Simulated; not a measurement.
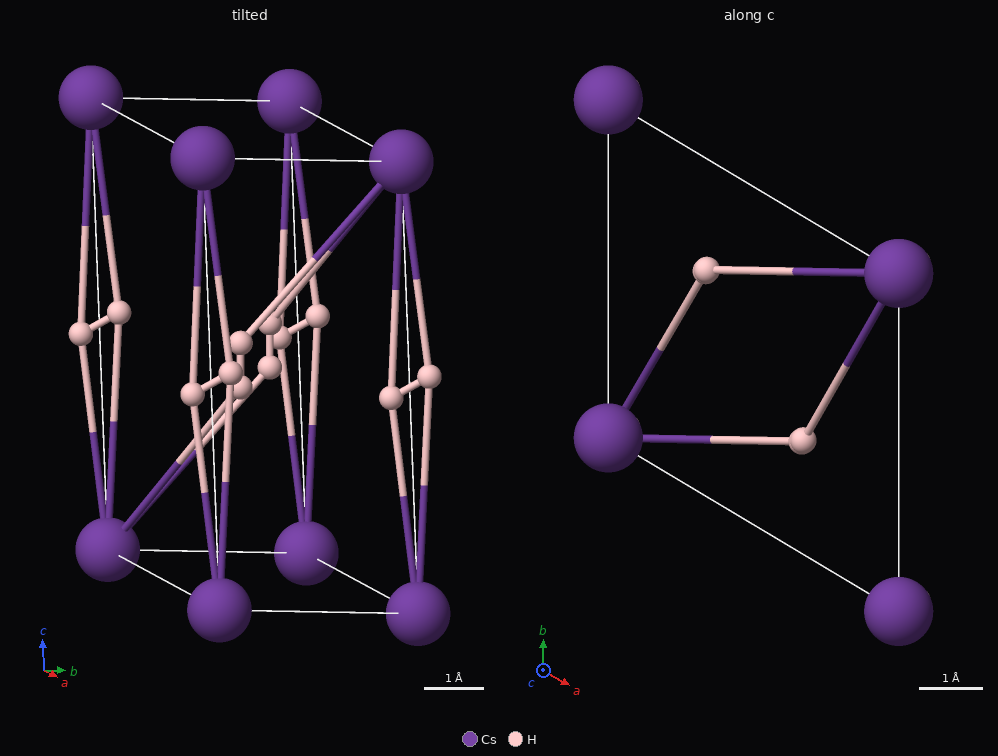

The figure gives a ball-and-stick picture of the atoms, viewed slightly off an axis and along the c axis. The parallelepiped is the unit cell.

CsH₆, a = 5.415 Å, b = 5.417 Å, c = 7.745 Å, α = 96.70°, β = 96.04°, γ = 119.62°. Origin of the cell: a structure type filled with these elements by a generator (whether the compound takes this form wasn't checked). Earlier steps of the study, as a rule a relaxation of our own, may have changed the cell and positions, so they can lie some per cent off the listed ones. An electronic-structure calculation with the program was run on it.

This one geometry was computed with an electronic-structure code (DFT, plane waves, PAW) at three levels of theory: r2SCAN, PBE with spin-orbit coupling and PBE.

Q: How does the band gap change with the level of theory?

A: All levels give a metal.

Q: Collect the results in a table.

A:
| level | cutoff (eV) | k-mesh of the run's cell | gap (eV) | pressure (GPa) |
| --- | --- | --- | --- | --- |
| r2SCAN | 500 | 8×8×6 | metal | -0.2 |
| PBE with spin-orbit coupling | 420 | 8×8×6 | metal | 0.0 |
| PBE | 420 | 8×8×6 | metal | 0.0 |

Gaps are taken on the k-mesh, the band path or extra points of each run.

Wall time of the runs with 7 atoms in the input: PBE single point, 42 s; PBE single point with spin-orbit coupling, 49 s; r2SCAN single point, 65 s. They ran on 4 threads of Intel Xeon 6975P-C (Granite Rapids). Each time covers all that its run computed. The hosts were shared with other jobs. The program was a development build.
